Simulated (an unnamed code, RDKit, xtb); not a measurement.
**C4H7FS2: ranking a sample of isomers**

Which of a sample of isomers of C4H7FS2 is the most stable in the gas at 298.15 K, and what are its properties? The sample is small against all isomers, and the most stable one of this formula need not be in it.

Plan: many cheap relaxations first (GFN2-xTB), then density-functional screening, relaxation at B3LYP/def2-SVP, vibrations (at GFN2-xTB) and a final energy. The numbers are computed, not measured.

## Step 1: Possible bonding patterns

Isomers were taken from a list of plausible structures; this is a sample, not all of them. That gives 12 candidates.

```tsv
label	SMILES	spin
c054	FCC1SCCS1	singlet
c274	C[C@]1(F)CSCS1	singlet
c280	CS[C@@H]1CS[C@H]1F	singlet
c293	FC1SCCCS1	singlet
c331	FCC[C@@H]1CSS1	singlet
c359	CS[C@@H]1[C@H](F)[C@@H]1S	singlet
c381	CS[C@H](F)C(C)=S	singlet
c546	C[C@@H]1SC[C@H](F)S1	singlet
c589	C/C=C/SSCF	singlet
c593	CSC(=CF)SC	singlet
c864	F[C@@H]1CCSSC1	singlet
c965	C=C(F)SCSC	singlet
```

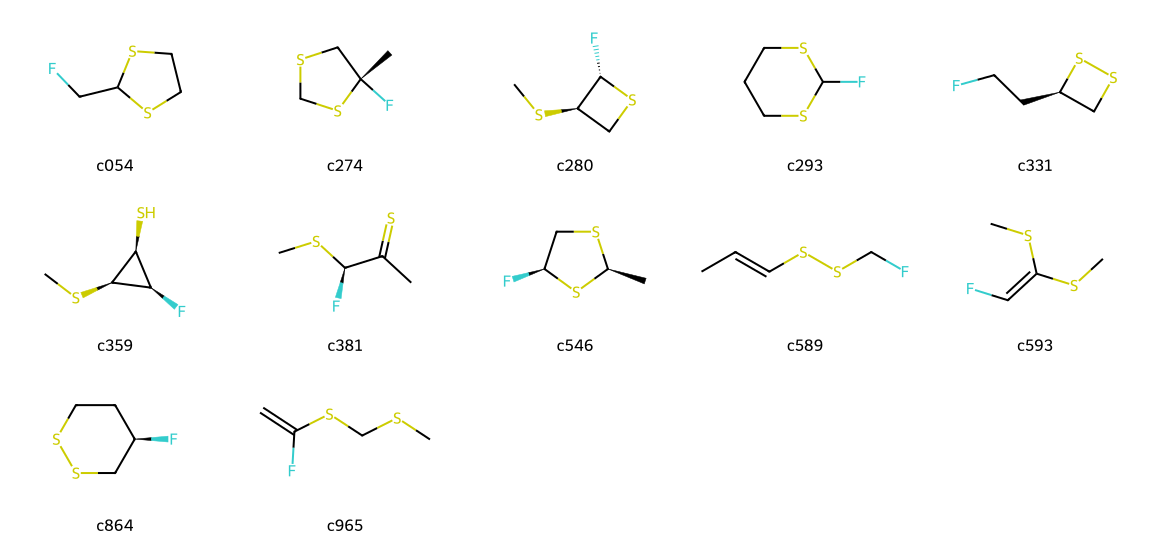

Structural formulas of the candidates.

Candidates are built by distance geometry, with a force field where one applies, in up to four conformers (letters a to d).

## Step 2: First filter: tight binding

All 33 starts are relaxed the same way. One of them, c864a (taken from a list of plausible isomers, embedded by distance geometry and MMFF94), in full:

Input file start.xyz:

```xyz
14
c864a
C     -0.818130     0.614263     2.420669
C     -0.229709     1.125867     1.115320
C      1.060912     1.967729     1.334876
C     -0.060542    -0.581290     3.009047
F     -2.086628     0.085544     2.093624
S      2.110778     1.473087     2.681621
S      1.772313    -0.553808     2.734585
H     -0.994870     1.359018     3.141003
H     -0.986902     1.779272     0.639733
H     -0.040418     0.323038     0.435706
H      1.657996     1.976712     0.389666
H      0.789043     3.030439     1.475515
H     -0.378499    -1.532715     2.613869
H     -0.198544    -0.619761     4.136338
```

Launch:

```console
$ xtb start.xyz --gfn 2 --opt
```

The log of the run (excerpt; [...] marks lines left out):

```text
* xtb version 6.7.1
[...]
          :  # basis functions                  47          :
[...]
          :  # electrons                        42          :
[...]
          :  Hamiltonian                  GFN2-xTB          :
[...]
          :  net charge                          0          :
          :  unpaired electrons                  0          :
[...]
   *** convergence criteria satisfied after 11 iterations ***
[...]
   *** GEOMETRY OPTIMIZATION CONVERGED AFTER 10 ITERATIONS ***
[...]
   *** convergence criteria satisfied after 3 iterations ***
[...]
         ::                     SUMMARY                     ::
         :::::::::::::::::::::::::::::::::::::::::::::::::::::
         :: total energy             -23.377860087420 Eh    ::
         :: gradient norm              0.000225130880 Eh/a0 ::
         :: HOMO-LUMO gap              3.172786970753 eV    ::
         ::.................................................::
         :: SCC energy               -23.561837607820 Eh    ::
         :: -> isotropic ES            0.016991371559 Eh    ::
         :: -> anisotropic ES         -0.000197149973 Eh    ::
         :: -> anisotropic XC          0.008532474683 Eh    ::
         :: -> dispersion             -0.011993594203 Eh    ::
         :: repulsion energy           0.183977520399 Eh    ::
         :: add. restraining           0.000000000000 Eh    ::
         :: total charge               0.000000000000 e     ::
         :::::::::::::::::::::::::::::::::::::::::::::::::::::
[...]
        21        2.0000           -0.3759419             -10.2299 (HOMO)
        22                         -0.2593441              -7.0571 (LUMO)
[...]
     #   Z          covCN         q      C6AA      α(0)
     1   6 C        3.690     0.151    18.326     6.127
     2   6 C        3.832    -0.062    21.663     6.622
     3   6 C        3.797    -0.020    20.928     6.514
     4   6 C        3.800    -0.025    21.021     6.528
     5   9 F        0.785    -0.257    11.843     4.065
     6  16 S        1.978    -0.114   145.819    20.324
     7  16 S        1.983    -0.095   145.037    20.270
     8   1 H        0.923     0.051     2.303     2.373
     9   1 H        0.924     0.064     2.157     2.297
    10   1 H        0.924     0.061     2.191     2.315
    11   1 H        0.925     0.058     2.225     2.333
    12   1 H        0.925     0.057     2.232     2.336
    13   1 H        0.925     0.074     2.045     2.237
    14   1 H        0.925     0.058     2.226     2.333
[...]
     #   Z sym  total        # sym  WBO       # sym  WBO       # sym  WBO
 ---------------------------------------------------------------------------
     1   6 C    3.903 --     4 C    0.995     2 C    0.991     8 H    0.963
                             5 F    0.924
     2   6 C    3.993 --     3 C    1.015     1 C    0.991    10 H    0.974
                             9 H    0.966
     3   6 C    3.980 --     2 C    1.015    11 H    0.978    12 H    0.972
                             6 S    0.965
     4   6 C    3.980 --     1 C    0.995    14 H    0.978     7 S    0.974
                            13 H    0.967
     5   9 F    1.002 --     1 C    0.924
     6  16 S    2.281 --     7 S    1.224     3 C    0.965
     7  16 S    2.292 --     6 S    1.224     4 C    0.974
     8   1 H    0.997 --     1 C    0.963
     9   1 H    0.996 --     2 C    0.966
[...]
molecular dipole:
                 x           y           z       tot (Debye)
 q only:        0.026       0.296      -0.317
   full:       -0.262       0.395      -0.385       1.553
molecular quadrupole (traceless):
[...]
          | TOTAL ENERGY              -23.377860087420 Eh   |
          | GRADIENT NORM               0.000225130880 Eh/α |
          | HOMO-LUMO GAP               3.172786970753 eV   |
           -------------------------------------------------
[...]
```

## Step 3: What the search left

33 of the 33 relaxations converged; 3 ended on a minimum already found. 30 distinct structures remain, the lowest 22 here:

```tsv
label	start	SMILES after	spin	energy (kcal/mol)
c864a	drawn	F[C@@H]1CCSSC1	singlet	0.0
c864b	drawn	F[C@@H]1CCSSC1	singlet	1.8
c331a	drawn	FCC[C@@H]1CSS1	singlet	13.2
c331b	drawn	FCC[C@@H]1CSS1	singlet	13.4
c274b	drawn	C[C@]1(F)CSCS1	singlet	14.7
c274a	drawn	C[C@]1(F)CSCS1	singlet	15.2
c331c	drawn	FCC[C@@H]1CSS1	singlet	15.3
c546a	drawn	C[C@@H]1SC[C@H](F)S1	singlet	15.6
c331d	drawn	FCC[C@@H]1CSS1	singlet	16.3
c054b	drawn	FCC1SCCS1	singlet	18.0
c054c	drawn	FCC1SCCS1	singlet	18.3
c054a	drawn	FCC1SCCS1	singlet	18.7
c293a	drawn	FC1SCCCS1	singlet	19.6
c589d	drawn	C/C=C/SSCF	singlet	24.7
c589c	drawn	C/C=C/SSCF	singlet	25.5
c589a	drawn	C/C=C/SSCF	singlet	26.1
c589b	drawn	C/C=C/SSCF	singlet	26.8
c280a	drawn	CS[C@@H]1CS[C@H]1F	singlet	28.2
c280d	drawn	CS[C@@H]1CS[C@H]1F	singlet	28.8
c280b	drawn	CS[C@@H]1CS[C@H]1F	singlet	29.0
c381c	drawn	CS[C@H](F)C(C)=S	singlet	33.1
c381a	drawn	CS[C@H](F)C(C)=S	singlet	33.4
```

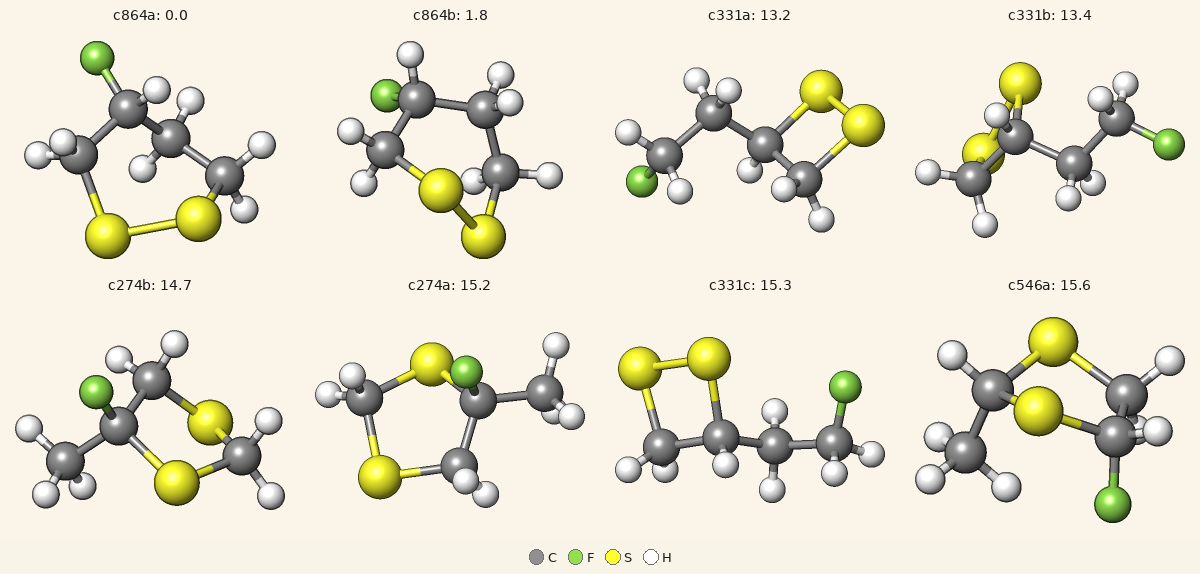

The 8 lowest minima that did not fall apart, with their GFN2-xTB energies in kcal/mol.

## Step 4: Second filter: single points

A choice of the minima (the low ones first, few conformers of a pattern, up to a cap) and the lowest that fell apart get a single point at r2SCAN-D4/def2-SVP on the tight-binding geometry, and one at HF/STO-3G for comparison. The lowest singlets are also tried as triplets at the same geometry (label ending in t). Within 30 kcal/mol but not screened, among others: c331c, c331d, c054a, c589a, c589b, c280b. The first, c864a:

Input file input.yaml:

```yaml
crystal:
  periodic: [false, false, false]
  atoms:
    - symbol: C
      position_ang: [-0.796193, 0.612945, 2.417419]
    - symbol: C
      position_ang: [-0.192082, 1.080252, 1.090762]
    - symbol: C
      position_ang: [1.000787, 2.003127, 1.308856]
    - symbol: C
      position_ang: [-0.062501, -0.587585, 3.015729]
    - symbol: F
      position_ang: [-2.110938, 0.243797, 2.210075]
    - symbol: S
      position_ang: [2.029691, 1.456217, 2.736767]
    - symbol: S
      position_ang: [1.724771, -0.543869, 2.611921]
    - symbol: H
      position_ang: [-0.832088, 1.447502, 3.130059]
    - symbol: H
      position_ang: [-0.961083, 1.615603, 0.530439]
    - symbol: H
      position_ang: [0.104067, 0.205864, 0.506693]
    - symbol: H
      position_ang: [1.632293, 2.047096, 0.423052]
    - symbol: H
      position_ang: [0.684405, 3.009215, 1.579908]
    - symbol: H
      position_ang: [-0.438133, -1.505226, 2.563231]
    - symbol: H
      position_ang: [-0.186196, -0.637540, 4.096661]
basis:
  gaussian:
    orbitals: def2-SVP
hamiltonian:
  xc: r2scan
  dispersion: d4
scf:
  lower_state_search: off
```

Launch:

```console
$ dft run input.yaml --threads 4 --pin off --max-ram 7830MiB --events-out events.jsonl --progress --plain --runs-dir runs
```

The log of the run (excerpt; [...] marks lines left out):

```text
Warning: RAYON_NUM_THREADS=4 ignored (pool sized by the plan → 4); use --threads N
Functional definition: r2SCAN
  name "r2SCAN"
[...]
1596 factors; their error is unknown
[...]
mean field -28632.60031107 eV, -1052.2286535584 hartree, gradient 6.7e-6 eV, S^2 0.000000; 0 other end points of the search recorded, 0 dependent functions left out
reference -28632.60032028 eV, -1052.2286538966 hartree; 36, 36 occupied and 105, 105 virtual orbitals, 1596 factors
Total energy: -28632.70786618 eV, -1052.2326061358 hartree
Checks for a lower state left out: stability, starts, cluster_reference, orbital_swaps, neighbouring_geometries, increment
```

It took 0.68 s on 4 threads of AMD EPYC 9R45 (Zen 5), shared host; peak memory 0.21 GiB.

Relative energies in kcal/mol, each column from its lowest structure that stays in one piece:

```tsv
label	SMILES	spin	GFN2-xTB	HF/STO-3G	r2SCAN-D4/def2-SVP
c274a	C[C@]1(F)CSCS1	singlet	15.2	0.0	0.0
c274b	C[C@]1(F)CSCS1	singlet	14.7	0.5	0.9
c864a	F[C@@H]1CCSSC1	singlet	0.0	5.9	1.1
c864b	F[C@@H]1CCSSC1	singlet	1.8	6.3	1.7
c546a	C[C@@H]1SC[C@H](F)S1	singlet	15.6	2.5	3.1
c054b	FCC1SCCS1	singlet	18.0	7.1	5.3
c293a	FC1SCCCS1	singlet	19.6	4.7	5.8
c054c	FCC1SCCS1	singlet	18.3	7.6	6.7
c280a	CS[C@@H]1CS[C@H]1F	singlet	28.2	20.5	19.4
c280d	CS[C@@H]1CS[C@H]1F	singlet	28.8	21.8	20.3
c589d	C/C=C/SSCF	singlet	24.7	44.4	20.6
c331a	FCC[C@@H]1CSS1	singlet	13.2	22.2	20.8
c331b	FCC[C@@H]1CSS1	singlet	13.4	22.2	21.3
c589c	C/C=C/SSCF	singlet	25.5	44.6	21.7
c864at	F[C@@H]1CCSSC1	triplet	–	–	88.1
c274at	C[C@]1(F)CSCS1	triplet	–	–	104.0
```

Measured from c274a, GFN2-xTB misplaces c331b by 23 kcal/mol against r2SCAN-D4/def2-SVP, so minima dropped on its energies alone could hide the lowest isomer.

## Step 5: Relaxing the best candidates

6 candidates are relaxed at B3LYP/def2-SVP (chosen among the lowest in one piece, one conformer a pattern). The first, c274a:

Input file input.yaml:

```yaml
crystal:
  periodic: [false, false, false]
  atoms:
    - {symbol: C, position_ang: [-1.588565, 1.467721, 1.426257]}
    - {symbol: C, position_ang: [-0.195464, 1.171260, 1.948296]}
    - {symbol: C, position_ang: [0.620253, 0.286883, 1.010314]}
    - {symbol: C, position_ang: [1.484379, -0.009964, 3.554387]}
    - {symbol: F, position_ang: [0.478214, 2.369657, 2.103718]}
    - {symbol: S, position_ang: [1.855141, -0.714646, 1.919478]}
    - {symbol: S, position_ang: [-0.278502, 0.370233, 3.596283]}
    - {symbol: H, position_ang: [-1.525450, 1.897940, 0.429042]}
    - {symbol: H, position_ang: [-2.075233, 2.180264, 2.088142]}
    - {symbol: H, position_ang: [-2.174138, 0.553832, 1.395881]}
    - {symbol: H, position_ang: [-0.031221, -0.411607, 0.486954]}
    - {symbol: H, position_ang: [1.144964, 0.912970, 0.288130]}
    - {symbol: H, position_ang: [1.714202, -0.749829, 4.315456]}
    - {symbol: H, position_ang: [2.058250, 0.903301, 3.708406]}
basis:
  gaussian:
    orbitals: def2-SVP
hamiltonian:
  xc: {name: B3LYP}
scf:
  lower_state_search: "off"
relax:
  f_tol: 0.006
```

Launch:

```console
$ dft run input.yaml --threads 4 --pin off --max-ram 7830MiB --events-out events.jsonl --progress --plain --runs-dir runs
```

The log of the run (excerpt; [...] marks lines left out):

```text
Warning: RAYON_NUM_THREADS=4 ignored (pool sized by the plan → 4); use --threads N
[...]
Functional definition: B3LYP
  name "B3LYP"
[...]
1540 factors; integrals over basis functions are off by at most 2.6e-4 eV
[...]
mean field -28638.51984349 eV, -1052.4461923624 hartree, gradient 3.1e-6 eV, S^2 0.000000; 0 other end points of the search recorded, 0 dependent functions left out
[...]
reference -28638.52009286 eV, -1052.4462015266 hartree; 36, 36 occupied and 105, 105 virtual orbitals, 1540 factors
relax step   1: F+E_penalty+E_count = -28638.51984349 eV  Δ(F+E_penalty+E_count) = +0.000e0 eV  max|allowed force component| = 4.208e-1 eV/Å  Δτ_max = 0.0000 Å  (16 SCF iters, accepted)
[...]
relax step   3: F+E_penalty+E_count = -28638.57585901 eV  Δ(F+E_penalty+E_count) = -9.785e-3 eV  max|allowed force component| = 1.022e-1 eV/Å  Δτ_max = 0.0788 Å  (19 SCF iters, accepted)
[...]
Atom 5 at     2.053160    -0.467844     1.882939 Å, force     0.000098    -0.000264    -0.000266 eV/Å
Atom 6 at    -0.279304     0.353880     3.571405 Å, force     0.001493     0.000382    -0.000353 eV/Å
Atom 7 at    -1.509897     1.981817     0.430017 Å, force    -0.001239    -0.000476     0.000226 eV/Å
Atom 8 at    -2.080793     2.205309     2.103545 Å, force     0.000880    -0.000525    -0.000223 eV/Å
Atom 9 at    -2.208224     0.596979     1.326292 Å, force     0.001157     0.000396     0.000319 eV/Å
Atom 10 at    -0.039148    -0.564361     0.638181 Å, force    -0.000105     0.000823     0.000252 eV/Å
Atom 11 at     0.966919     0.834868     0.145230 Å, force     0.000020    -0.000132     0.000073 eV/Å
Atom 12 at     1.683900    -0.854550     4.261812 Å, force     0.000109     0.000445    -0.000695 eV/Å
Atom 13 at     2.065471     0.870707     3.930862 Å, force    -0.000790    -0.000522    -0.000375 eV/Å
Dipole moment:    -0.258846    -0.069691    -0.141771 e Å
Checks for a lower state left out: stability, starts, cluster_reference, orbital_swaps, neighbouring_geometries, increment
```

Wall time 8.7 s (4 threads of AMD EPYC 9R45 (Zen 5), shared host); peak memory 0.4 GiB.

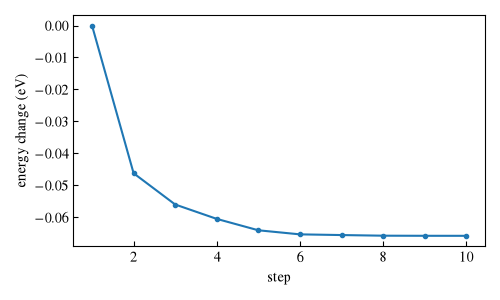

Energy along the run, all evaluated steps.

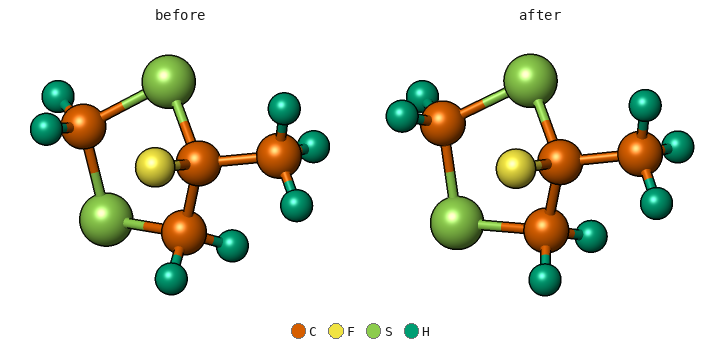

Before and after, at one scale.

After the run. Bond lengths: C1–C2 1.521 Å, C2–C3 1.530 Å, C2–F5 1.391 Å, C3–S6 1.840 Å, C4–S6 1.845 Å, C2–S7 1.836 Å, C4–S7 1.821 Å, C1–H8 1.101 Å, C1–H9 1.100 Å, C1–H10 1.099 Å, C3–H11 1.099 Å, C3–H12 1.101 Å, C4–H13 1.099 Å, C4–H14 1.099 Å. Some angles: C1–C2–C3 114.0°, C1–C2–F5 107.9°, C1–C2–S7 110.8°, C3–C2–F5 107.6°, C3–C2–S7 107.3°, F5–C2–S7 109.0°, C2–C3–S6 110.9°, C3–S6–C4 96.3°, S6–C4–S7 109.5°, C2–S7–C4 92.8°.

## Step 6: Ranking at B3LYP/def2-SVP

```tsv
label	spin	r2SCAN-D4/def2-SVP (kcal/mol)	B3LYP/def2-SVP, relaxed (kcal/mol)	time
c864a	singlet	1.1	0.0	6.3 s
c274a	singlet	0.0	0.4	8.7 s
c546a	singlet	3.1	1.6	12 s
c054b	singlet	5.3	4.7	7.8 s
c293a	singlet	5.8	6.5	6.3 s
c280a	singlet	19.4	17.1	7.8 s
```

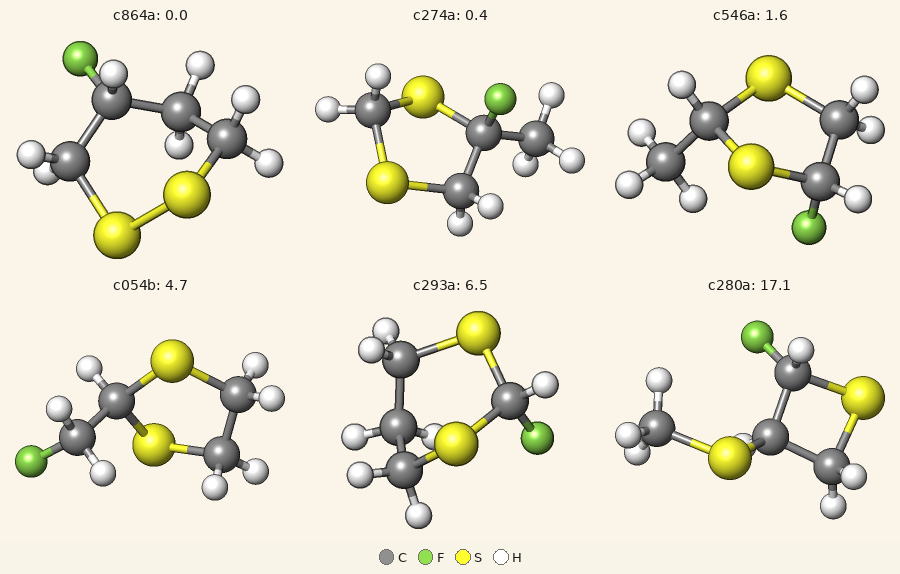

The relaxed structures, with energies at B3LYP/def2-SVP in kcal/mol.

## Step 7: Are they minima? Harmonic frequencies

The lowest few in one piece go on as finalists (c280a drops out). In this search the thermal terms come from GFN2-xTB at its own nearest minimum. The first, c864a:

Input file start.xyz:

```xyz
14
c864a
C     -0.813939     0.590512     2.405710
C     -0.207010     1.109521     1.102173
C      1.032079     1.998668     1.299664
C     -0.048045    -0.584201     3.041151
F     -2.109735     0.149782     2.154574
S      2.096742     1.483400     2.726702
S      1.757179    -0.582606     2.670926
H     -0.893396     1.418523     3.130371
H     -0.984979     1.690195     0.580854
H      0.041334     0.251573     0.458154
H      1.633809     2.033900     0.379363
H      0.741168     3.030625     1.556385
H     -0.428252    -1.514721     2.588866
H     -0.220155    -0.627771     4.126679
```

Launch:

```console
$ xtb start.xyz --gfn 2 --ohess tight
```

The log of the run (excerpt; [...] marks lines left out):

```text
* xtb version 6.7.1
[...]
          :  # basis functions                  47          :
[...]
          :  # electrons                        42          :
[...]
          :  Hamiltonian                  GFN2-xTB          :
[...]
          :  net charge                          0          :
          :  unpaired electrons                  0          :
[...]
   *** convergence criteria satisfied after 11 iterations ***
[...]
   *** GEOMETRY OPTIMIZATION CONVERGED AFTER 9 ITERATIONS ***
[...]
   *** convergence criteria satisfied after 3 iterations ***
[...]
         ::                     SUMMARY                     ::
         :::::::::::::::::::::::::::::::::::::::::::::::::::::
         :: total energy             -23.377859903660 Eh    ::
         :: gradient norm              0.000140275176 Eh/a0 ::
         :: HOMO-LUMO gap              3.173291965337 eV    ::
         ::.................................................::
         :: SCC energy               -23.561817050751 Eh    ::
         :: -> isotropic ES            0.016985165756 Eh    ::
         :: -> anisotropic ES         -0.000193918416 Eh    ::
         :: -> anisotropic XC          0.008529248960 Eh    ::
         :: -> dispersion             -0.011993759742 Eh    ::
         :: repulsion energy           0.183957147091 Eh    ::
         :: add. restraining           0.000000000000 Eh    ::
         :: total charge               0.000000000000 e     ::
         :::::::::::::::::::::::::::::::::::::::::::::::::::::
[...]
        21        2.0000           -0.3759204             -10.2293 (HOMO)
        22                         -0.2593041              -7.0560 (LUMO)
[...]
molecular dipole:
                 x           y           z       tot (Debye)
 q only:        0.025       0.298      -0.314
   full:       -0.263       0.398      -0.381       1.552
molecular quadrupole (traceless):
[...]
          | TOTAL ENERGY              -23.377859903661 Eh   |
          | TOTAL ENTHALPY            -23.264527065102 Eh   |
          | TOTAL FREE ENERGY         -23.305088434334 Eh   |
          | GRADIENT NORM               0.000140316383 Eh/α |
[...]
```

## Step 8: Zero-point energy and free-energy terms

As xtb prints them, at 298.15 K, with its own treatment of low modes:

```tsv
label	SMILES	spin	lowest mode (cm⁻¹)	zero-point (kcal/mol)	G − E (kcal/mol)
c864a	F[C@@H]1CCSSC1	singlet	79	65.9	45.7
c274a	C[C@]1(F)CSCS1	singlet	54	64.3	43.8
c546a	C[C@@H]1SC[C@H](F)S1	singlet	36	64.8	44.3
c054b	FCC1SCCS1	singlet	56	64.9	44.0
c293a	FC1SCCCS1	singlet	88	65.3	45.1
```

[end of part 1 of 2]
